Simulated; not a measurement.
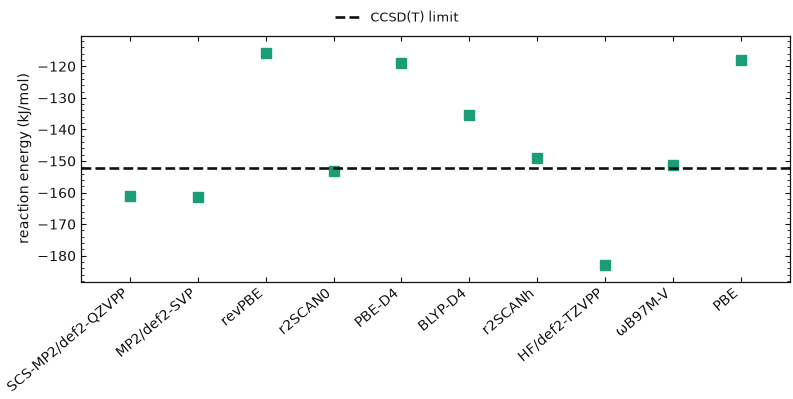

Electronic reaction energy of Si₂H₂ClF₃ (F[Si](F)(F)[SiH2]Cl) + SiH₄O₃ (O[SiH](O)O) → Si₂H₃O₃F₃ (O[SiH](O)O[Si](F)(F)F) + SiH₃Cl ([SiH3]Cl) (SMILES in brackets) at several levels (functionals in def2-TZVPP unless a basis is named), isolated molecules at PBE0-D4 triple-zeta geometries, minima by their frequencies, no zero-point or thermal terms. The line is frozen-core CCSD(T) at the basis limit (MP2 extrapolated from triple and quadruple zeta, plus CCSD(T) less MP2 in a smaller set). No dispersion term is added to revPBE, r2SCAN0, r2SCANh and PBE. The distance of SCS-MP2/def2-QZVPP and MP2/def2-SVP to the limit includes basis error.

Q: Which level comes closest to the line (CCSD(T) limit), and which misses most?

A: Closest ωB97M-V (−151.3 kJ/mol), against −152.1 kJ/mol; farthest revPBE (−115.7 kJ/mol).

Q: What range do the values span, the line included?

A: From −182.8 kJ/mol (HF/def2-TZVPP) to −115.7 kJ/mol (revPBE).

Known limits of this run: one conformer of each flexible molecule.
